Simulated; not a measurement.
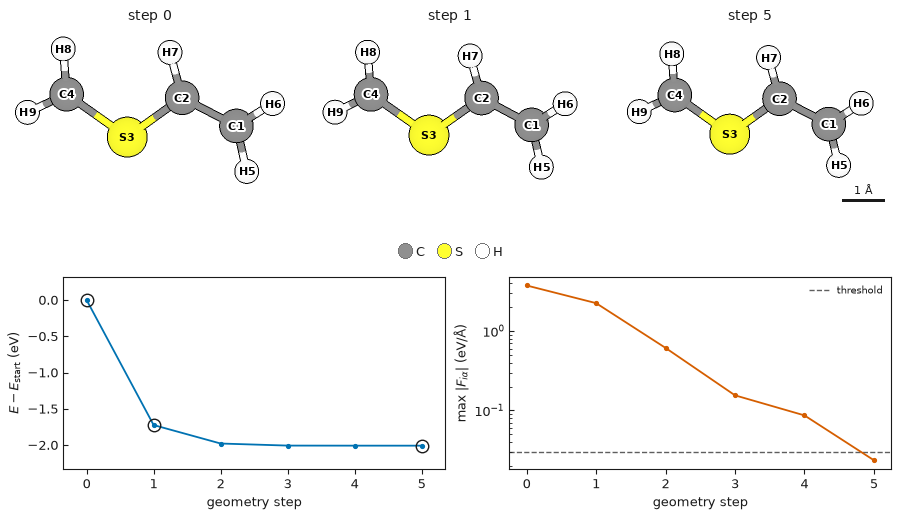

Frames of a relaxation of C3H5S (charge +1), marked on the history of the run. The picture is a ball-and-stick view, seen at a tilt.



All numbers below come from an electronic-structure code, RKS PBE-D4/def2-SVP.

Input file:
```yaml
crystal:
  periodic: [false, false, false]
  atoms:
    - {symbol: C, position_ang: [0.661751, 1.805623, -0.884556]}
    - {symbol: C, position_ang: [-0.152986, 0.683160, -0.335706]}
    - {symbol: S, position_ang: [0.817026, -0.822164, 0.405773]}
    - {symbol: C, position_ang: [-0.393052, -2.012425, 0.986760]}
    - {symbol: H, position_ang: [1.877419, 1.797740, -0.877441]}
    - {symbol: H, position_ang: [0.114692, 2.778335, -1.363536]}
    - {symbol: H, position_ang: [-1.366829, 0.647490, -0.321397]}
    - {symbol: H, position_ang: [-1.594439, -1.844178, 0.900909]}
    - {symbol: H, position_ang: [0.036418, -3.033581, 1.489194]}
basis:
  gaussian: {orbitals: def2-SVP}
total_charge: 1
hamiltonian: {xc: pbe, dispersion: d4}
relax: {f_tol: 0.03, max_steps: 250}
```

Run as
```bash
dft run in.yaml --threads 2 --pin off --events-out ev --progress --plain --max-ram 4352MiB
```

Q: Describe the path.

A: The atom that moves furthest after the best rigid fit is H9 (0.31 Å). Largest moves by element: H 0.31 Å, C 0.21 Å, S 0.11 Å. Among the contacts that change: C2–S3 1.938 → 1.755 Å, S3–C4 1.794 → 1.630 Å, C1–C2 1.492 → 1.352 Å, C1–H5 1.216 → 1.103 Å. After 5 geometry steps the energy has fallen by 2.008 eV. Largest force component: 3.7 eV/Å at the start, 0.024 eV/Å at the end. From step 0 to 1: H atoms move most (0.20 Å), energy −1.724 eV. From step 1 to 5: H atoms move most (0.12 Å), energy −0.284 eV.

The run behind this (9 atoms in its input) needed 7.5 s (wall time) on 2 threads of Intel Xeon Platinum 8375C. The host was shared, and the program was a development build.
